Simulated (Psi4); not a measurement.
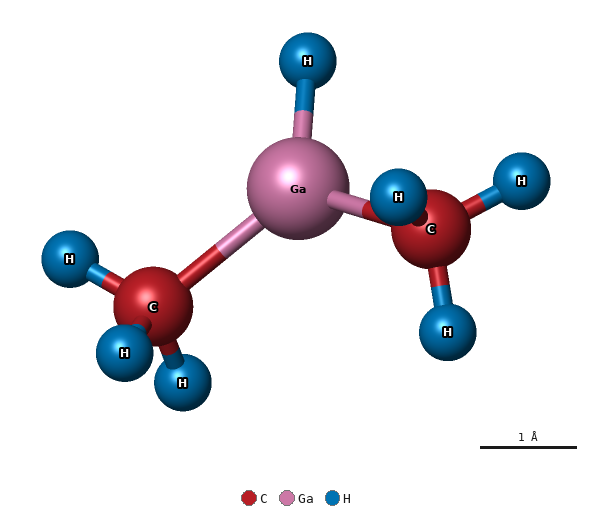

The structure as given in the input (ball-and-stick view, seen at a tilt). Sticks mark near contacts.

**Run report: C₂H₇Ga, property calculation**

System: C₂H₇Ga.
Method: PBE0/aug-cc-pVDZ, RKS (Psi4 1.11).

The geometry comes from this level: PBE0-D4/def2-TZVP.

### Input file (job.inp)
```
memory 1600 MB

molecule m {
  0 1
  C     -1.063400     1.142800    -0.711800
  Ga     0.649000     0.266100    -0.281300
  C      0.681500    -1.321500     0.886900
  H     -1.533700     0.614200    -1.548200
  H     -0.935400     2.183800    -1.011500
  H     -1.759700     1.095200     0.128600
  H      1.997300     0.836500    -0.872600
  H      0.687700    -0.994000     1.932300
  H      1.569300    -1.935900     0.730500
  H     -0.209600    -1.938300     0.750100
  symmetry c1
}

set {
  basis aug-cc-pVDZ
  puream true
  scf_type pk
  dft_radial_points 99
  dft_spherical_points 590
}

e_tot, wfn = energy("pbe0", return_wfn=True)
oeprop(wfn, "DIPOLE", "QUADRUPOLE", "MULLIKEN_CHARGES", "LOWDIN_CHARGES", title="PBE0")
```

Machine: 1 thread of AMD EPYC (Zen 5), 16 GiB of memory available, shared host.

Launched with:
```bash
psi4 -n 1 job.inp job.out
```

### The program's output
```
Psi4 1.11 release

   => Loading Basis Set <=

    Name: AUG-CC-PVDZ
    Role: ORBITAL
    Keyword: BASIS

         ---------------------------------------------------------
                                   SCF
                              RKS Reference
                        1 Threads,   1525 MiB Core
         ---------------------------------------------------------

  ==> Geometry <==

    Molecular point group: c1
    Full point group: C1

    Geometry (in Angstrom), charge = 0, multiplicity = 1:

       Center              X                  Y                   Z               Mass
    ------------   -----------------  -----------------  -----------------  -----------------
         C           -1.463122116621     0.982197326114    -0.539991144050    12.000000000000
         GA           0.249277883379     0.105497326114    -0.109491144050    68.925573500000
         C            0.281777883379    -1.482102673886     1.058708855950    12.000000000000
         H           -1.933422116621     0.453597326114    -1.376391144050     1.007825032230
         H           -1.335122116621     2.023197326114    -0.839691144050     1.007825032230
         H           -2.159422116621     0.934597326114     0.300408855950     1.007825032230
         H            1.597577883379     0.675897326114    -0.700791144050     1.007825032230
         H            0.287977883379    -1.154602673886     2.104108855950     1.007825032230
         H            1.169577883379    -2.096502673886     0.902308855950     1.007825032230
         H           -0.609322116621    -2.098902673886     0.921908855950     1.007825032230

  Running in c1 symmetry.

  Rotational constants: A =      0.54047  B =      0.16990  C =      0.13573 [cm^-1]
  Rotational constants: A =  16202.87789  B =   5093.55234  C =   4068.95297 [MHz]
  Nuclear repulsion =  182.323157259861858

  Charge       = 0
  Multiplicity = 1
  Electrons    = 50
  Nalpha       = 25
  Nbeta        = 25

  ==> Algorithm <==

  SCF Algorithm Type is PK.
  DIIS enabled.
  MOM disabled.
  Fractional occupation disabled.
  Guess Type is SAD.
  Energy threshold   = 1.00e-06
  Density threshold  = 1.00e-06
  Integral threshold = 1.00e-12

  ==> Primary Basis <==

  Basis Set: AUG-CC-PVDZ
    Blend: AUG-CC-PVDZ
    Number of shells: 67
    Number of basis functions: 145
    Number of Cartesian functions: 152
    Spherical Harmonics?: true
    Max angular momentum: 2

  ==> DFT Potential <==

   => LibXC <=

    Version 7.1.2

   => Composite Functional: PBE0 <=

    PBE0 Hyb-GGA Exchange-Correlation Functional

    Deriv               =              1
    GGA                 =           TRUE
    Meta                =          FALSE

    Exchange Hybrid     =           TRUE
    MP2 Hybrid          =          FALSE

   => Exchange Functionals <=

    0.7500   Perdew, Burke & Ernzerhof

   => Exact (HF) Exchange <=

    0.2500               HF

   => Correlation Functionals <=

    1.0000   Perdew, Burke & Ernzerhof

   => LibXC Density Thresholds  <==

    XC_HYB_GGA_XC_PBEH:  1.00E-15

   => Molecular Quadrature <=

    Radial Scheme          =       TREUTLER
    Pruning Scheme         =           NONE
    Nuclear Scheme         =       TREUTLER

    Blocking Scheme        =         OCTREE
    BS radius alpha        =              1
    Pruning alpha          =              1
    Radial Points          =             99
    Spherical Points       =            590
    Total Points           =         558211
    Total Blocks           =           3932
    Max Points             =            256
    Max Functions          =            145
    Weights Tolerance      =       1.00E-15

  ==> Integral Setup <==

  Using in-core PK algorithm.
   Calculation information:
      Number of atoms:                  10
      Number of AO shells:              67
      Number of primitives:            192
      Number of atomic orbitals:       152
      Number of basis functions:       145

      Integral cutoff                 1.00e-12
      Number of threads:                 1

  Performing in-core PK
  Using 112052810 doubles for integral storage.
  We computed 2577816 shell quartets total.
  Whereas there are 2595781 unique shell quartets.

  ==> DiskJK: Disk-Based J/K Matrices <==

    J tasked:                  Yes
    K tasked:                  Yes
    wK tasked:                  No
    Memory [MiB]:             1029
    Schwarz Cutoff:          1E-12

  Cached 5.3% of DFT collocation blocks in 0.114 [GiB].

  Minimum eigenvalue in the overlap matrix is 4.3601117044E-04.
  Reciprocal condition number of the overlap matrix is 3.8800104091E-05.
    Using symmetric orthogonalization.

  ==> Pre-Iterations <==

  SCF Guess: Superposition of Atomic Densities via on-the-fly atomic UHF (no occupation information).

   -------------------------
    Irrep   Nso     Nmo
   -------------------------
     A        145     145
   -------------------------
    Total     145     145
   -------------------------

  ==> Iterations <==

                        Total Energy        Delta E     RMS |[F,P]|

   @RKS iter SAD: -2000.66345508947165   -2.00066e+03   0.00000e+00
   @RKS iter   1: -2003.84967152391619   -3.18622e+00   9.62778e-03 ADIIS/DIIS
   @RKS iter   2: -2003.10352926771111    7.46142e-01   1.60412e-02 ADIIS/DIIS
   @RKS iter   3: -2004.87615531255778   -1.77263e+00   8.65393e-04 ADIIS/DIIS
   @RKS iter   4: -2004.87880730373968   -2.65199e-03   7.39140e-04 ADIIS/DIIS
   @RKS iter   5: -2004.88475529050288   -5.94799e-03   4.47136e-05 DIIS
   @RKS iter   6: -2004.88478047128228   -2.51808e-05   9.76556e-06 DIIS
   @RKS iter   7: -2004.88478179166896   -1.32039e-06   1.23311e-06 DIIS
   @RKS iter   8: -2004.88478181532082   -2.36519e-08   2.93083e-07 DIIS
  Energy and wave function converged.

  ==> Post-Iterations <==

   Electrons on quadrature grid:
      Ntotal   =   49.9999965802 ; deviation = -3.420e-06

    Orbital Energies [Eh]
    ---------------------

    Doubly Occupied:

       1A   -372.930398     2A    -46.075317     3A    -40.791737
       4A    -40.787525     5A    -40.787161     6A    -10.209750
       7A    -10.209742     8A     -5.563195     9A     -3.836556
      10A     -3.824676    11A     -3.823837    12A     -0.858046
      13A     -0.851925    14A     -0.851834    15A     -0.848053
      16A     -0.846974    17A     -0.701606    18A     -0.688622
      19A     -0.428172    20A     -0.409406    21A     -0.405705
      22A     -0.399108    23A     -0.397188    24A     -0.287925
      25A     -0.282038

    Virtual:

      26A     -0.037125    27A     -0.005015    28A      0.009300
      29A      0.016416    30A      0.025204    31A      0.042906
      32A      0.046438    33A      0.046689    34A      0.052549
      35A      0.053443    36A      0.066086    37A      0.067335
      38A      0.082478    39A      0.097531    40A      0.101671
      41A      0.107810    42A      0.112955    43A      0.119632
      44A      0.132377    45A      0.136487    46A      0.138701
      47A      0.147451    48A      0.156015    49A      0.159822
      50A      0.166283    51A      0.170530    52A      0.200292
      53A      0.204234    54A      0.220390    55A      0.237450
      56A      0.254836    57A      0.279564    58A      0.279740
      59A      0.285452    60A      0.313650    61A      0.324787
      62A      0.326501    63A      0.339784    64A      0.349845
      65A      0.351431    66A      0.368981    67A      0.372404
      68A      0.379212    69A      0.380241    70A      0.394618
      71A      0.407048    72A      0.428685    73A      0.430974
      74A      0.433117    75A      0.463189    76A      0.464451
      77A      0.479728    78A      0.480032    79A      0.490658
      80A      0.497990    81A      0.532231    82A      0.538239
      83A      0.550511    84A      0.568910    85A      0.588957
      86A      0.602181    87A      0.609251    88A      0.626588
      89A      0.629047    90A      0.638211    91A      0.671105
      92A      0.678614    93A      0.710052    94A      0.734333
      95A      0.734555    96A      0.737732    97A      0.792612
      98A      0.833835    99A      0.852075   100A      0.882232
     101A      0.884399   102A      0.913635   103A      0.917154
     104A      0.928071   105A      0.944383   106A      1.077862
     107A      1.130260   108A      1.159389   109A      1.202209
     110A      1.216901   111A      1.241769   112A      1.352599
     113A      1.511954   114A      1.543672   115A      1.574610
     116A      1.608475   117A      1.644054   118A      1.659437
     119A      1.707136   120A      1.719524   121A      1.735674
     122A      1.782473   123A      1.806728   124A      1.811546
     125A      1.844367   126A      1.871399   127A      1.874443
     128A      1.892754   129A      1.943696   130A      1.976787
     131A      1.981526   132A      1.984547   133A      2.048669
     134A      2.139859   135A      2.170360   136A      2.269141
     137A      2.273309   138A      2.283695   139A      2.316455
     140A      2.531075   141A      2.543914   142A      2.630387
     143A      2.642409   144A      2.650785   145A      2.664457

    Final Occupation by Irrep:
              A
    DOCC [    25 ]
    NA   [    25 ]
    NB   [    25 ]

  @RKS Final Energy: -2004.88478181532082

   => Energetics <=

    Nuclear Repulsion Energy =            182.3231572598618584
    One-Electron Energy =               -3153.5125936725503379
    Two-Electron Energy =                1032.8743595652147178
    DFT Exchange-Correlation Energy =     -66.5697049678472581
    Empirical Dispersion Energy =           0.0000000000000000
    VV10 Nonlocal Energy =                  0.0000000000000000
    Total Energy =                      -2004.8847818153208209

Computation Completed

Properties will be evaluated at   0.000000,   0.000000,   0.000000 [a0]

Properties computed using the SCF density matrix

 Multipole Moments:

 ------------------------------------------------------------------------------------
     Multipole            Electronic (a.u.)      Nuclear  (a.u.)        Total (a.u.)
 ------------------------------------------------------------------------------------

 L = 1.  Multiply by 2.5417464519 to convert [e a0] to [Debye]
 Dipole X            :          4.2248446           -4.4268834           -0.2020388
 Dipole Y            :          1.7886682           -1.8741051           -0.0854368
 Dipole Z            :         -1.8576976            1.9463098            0.0886122
 Magnitude           :                                                    0.2365825

 ------------------------------------------------------------------------------------

	total time  =         34 seconds =       0.57 minutes

Properties will be evaluated at   0.000000,   0.000000,   0.000000 [a0]

Properties computed using the PBE0 density matrix

 Multipole Moments:

 ------------------------------------------------------------------------------------
     Multipole            Electronic (a.u.)      Nuclear  (a.u.)        Total (a.u.)
 ------------------------------------------------------------------------------------

 L = 1.  Multiply by 2.5417464519 to convert [e a0] to [Debye]
 Dipole X            :          4.2248446           -4.4268834           -0.2020388
 Dipole Y            :          1.7886682           -1.8741051           -0.0854368
 Dipole Z            :         -1.8576976            1.9463098            0.0886122
 Magnitude           :                                                    0.2365825

 L = 2.  Multiply by 1.3450342976 to convert [e a0^2] to [Debye ang]
 Quadrupole XX       :       -131.9656470          106.4363808          -25.5292662
 Quadrupole XY       :         58.3567400          -58.3339337            0.0228063
 Quadrupole XZ       :        -30.8816120           31.4172720            0.5356600
 Quadrupole YY       :       -149.2851423          125.2596354          -24.0255070
 Quadrupole YZ       :         79.3106970          -77.5893454            1.7213515
 Quadrupole ZZ       :        -87.5763731           64.7027155          -22.8736576
 Traceless XX        :         -9.0232595            7.6368036           -1.3864560
 Traceless YY        :        -26.3427549           26.4600581            0.1173033
 Traceless ZZ        :         35.3660144          -34.0968617            1.2691527

 ------------------------------------------------------------------------------------
  Mulliken Charges: (a.u.)
   Center  Symbol    Alpha    Beta     Spin     Total
       1     C     2.81912  2.81912  0.00000  0.36176
       2    GA    15.21353 15.21353  0.00000  0.57294
       3     C     2.81889  2.81889  0.00000  0.36223
       4     H     0.59618  0.59618  0.00000 -0.19236
       5     H     0.63062  0.63062  0.00000 -0.26124
       6     H     0.61621  0.61621  0.00000 -0.23241
       7     H     0.46200  0.46200  0.00000  0.07601
       8     H     0.59631  0.59631  0.00000 -0.19261
       9     H     0.63038  0.63038  0.00000 -0.26076
      10     H     0.61677  0.61677  0.00000 -0.23355

   Total alpha = 25.00000, Total beta = 25.00000, Total charge = -0.00000

  Lowdin Charges: (a.u.)
   Center  Symbol    Alpha    Beta     Spin     Total
       1     C     3.02025  3.02025  0.00000 -0.04049
       2    GA    15.07672 15.07672  0.00000  0.84657
       3     C     3.02025  3.02025  0.00000 -0.04050
       4     H     0.55066  0.55066  0.00000 -0.10133
       5     H     0.55322  0.55322  0.00000 -0.10644
       6     H     0.55075  0.55075  0.00000 -0.10150
       7     H     0.57351  0.57351  0.00000 -0.14702
       8     H     0.55069  0.55069  0.00000 -0.10139
       9     H     0.55317  0.55317  0.00000 -0.10635
      10     H     0.55078  0.55078  0.00000 -0.10155

  Total alpha = 25.00000, Total beta = 25.00000, Total charge = -0.00000

    Psi4 run time: 0:00:33.61
```

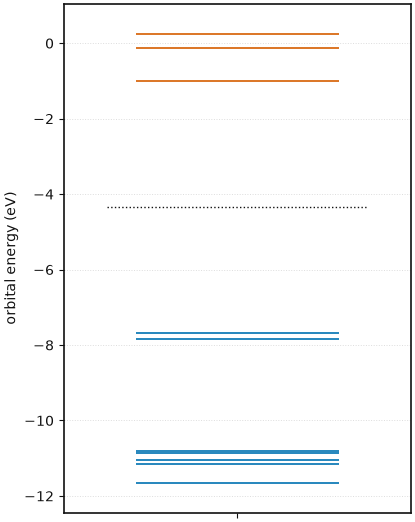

Orbital energies near the frontier; the dotted line parts filled from empty levels, and levels within 0.02 eV of each other stand side by side. Highest filled −7.67 eV, lowest empty −1.01 eV, 6.66 eV apart.

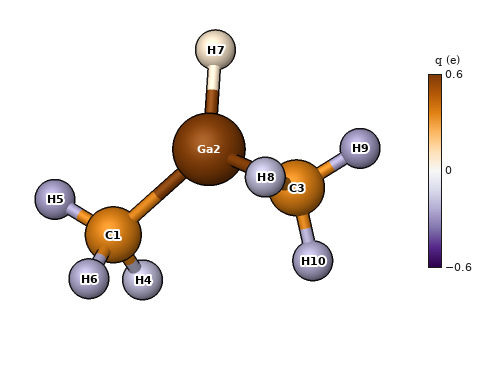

Mulliken charges, as the colour of each atom (ball-and-stick view, seen at a tilt; atoms are numbered from 1 in the order of the input; Mulliken charges depend strongly on the basis). By element: C +0.36, Ga +0.57 and H −0.26 to +0.08 e.

### Summary

- outcome: converged
- total energy: −2004.884782 hartree
- basis functions: 145
- HOMO: −7.67 eV
- LUMO: −1.01 eV
- dipole moment: 0.60 D
- wall time: 35 s
- peak memory: 1.4 GiB
